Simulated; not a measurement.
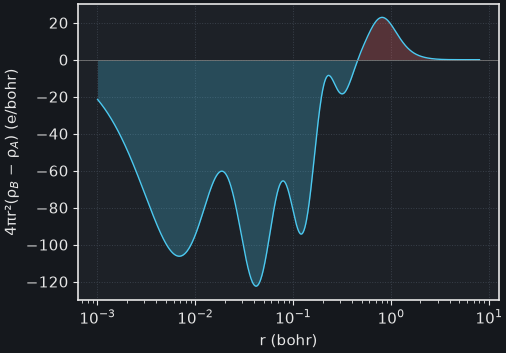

Two nuclei with the same 47 electrons, [Kr] 4d10 5s1, were computed: Sn³⁺; U⁴⁵⁺. Computed with the in-house radial solver: Dirac Kohn-Sham, PBE, spin-unpolarised, spherical densities, finite nucleus.

The plot shows the radial density of run B less that of run A; on the logarithmic r axis, areas aren't charges.

Assign A and B and describe the change of the density.

A is U⁴⁵⁺; B is Sn³⁺. B holds 18 electrons more than A where the difference is positive (most at r = 0.81 bohr) and 18 electrons fewer where it is negative (most at r = 0.042 bohr), with no net change. The larger nuclear charge draws every shell in.

Timing: of two timed runs behind this, the shorter needed 0.13 s of wall time and the longer 0.14 s, on one thread (processor not recorded).
